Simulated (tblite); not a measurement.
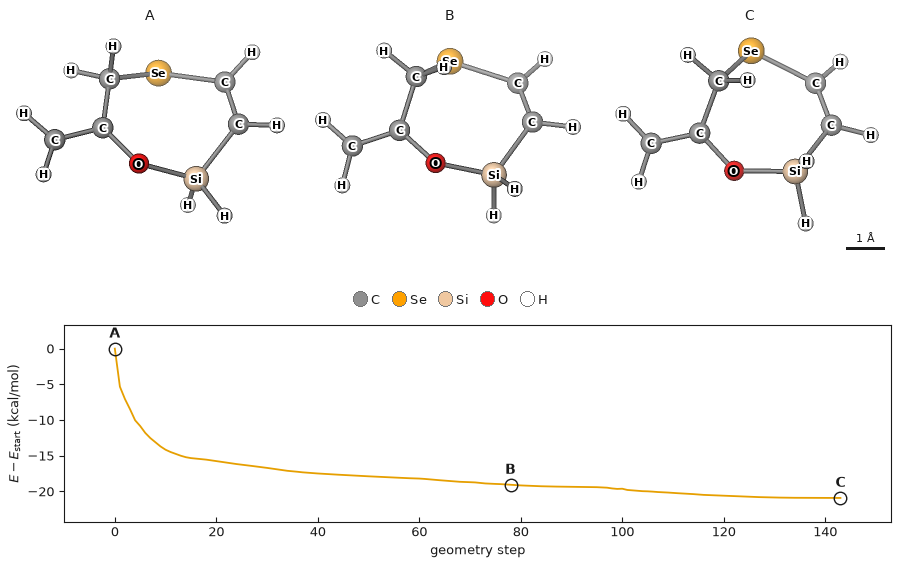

Frames of a relaxation of C5H8OSeSi, marked on the history of the run. Style: ball-and-stick. Shown at a tilt.

Level of theory: tblite, GFN2-xTB geometry optimisation, gas phase. 

Question: Describe the path.

Answer: An H atom moves most after the best rigid fit: 1.79 Å. Largest moves by element: H 1.79 Å, Se 0.79 Å, C 0.74 Å, O 0.59 Å, Si 0.43 Å. Near-neighbour distances that change, for instance: Se–Si 3.431 → 3.759 Å, O–Si 1.703 → 1.627 Å, C–Se 1.911 → 1.986 Å, C–H 1.142 → 1.089 Å. Bond angles that change, for instance: C–C–O 129.8° → 116.8°, O–Si–H 109.3° → 98.8°, Se–C–H 118.7° → 108.5°. Among other motions, torsion angles change about O–Si by about 100°, C–Si by about 70°, C–C by about 45°. Over 143 geometry steps the energy falls by 20.9 kcal/mol. Cost: 1.8 s on 1 thread of Arm Neoverse N1, on a shared host. From step 0 to 78: an H atom moves most (1.19 Å), energy −19.1 kcal/mol. From step 78 to 143: H atoms move most (0.81 Å), energy −1.83 kcal/mol.

| step | E − E(0), kcal/mol |
| --- | --- |
| 0 | 0.00 |
| 1 | -5.33 |
| 2 | -7.06 |
| 3 | -8.49 |
| 4 | -10.03 |
| 5 | -10.84 |
| 6 | -11.80 |
| 7 | -12.52 |
| 8 | -13.12 |
| 9 | -13.69 |
| 10 | -14.15 |
| 17 | -15.46 |
| 24 | -16.16 |
| 31 | -16.80 |
| 38 | -17.37 |
| 45 | -17.69 |
| 52 | -17.94 |
| 59 | -18.16 |
| 66 | -18.53 |
| 73 | -18.87 |
| 80 | -19.15 |
| 87 | -19.31 |
| 94 | -19.38 |
| 101 | -19.79 |
| 108 | -20.11 |
| 115 | -20.43 |
| 122 | -20.65 |
| 129 | -20.82 |
| 136 | -20.89 |
| 143 | -20.90 |
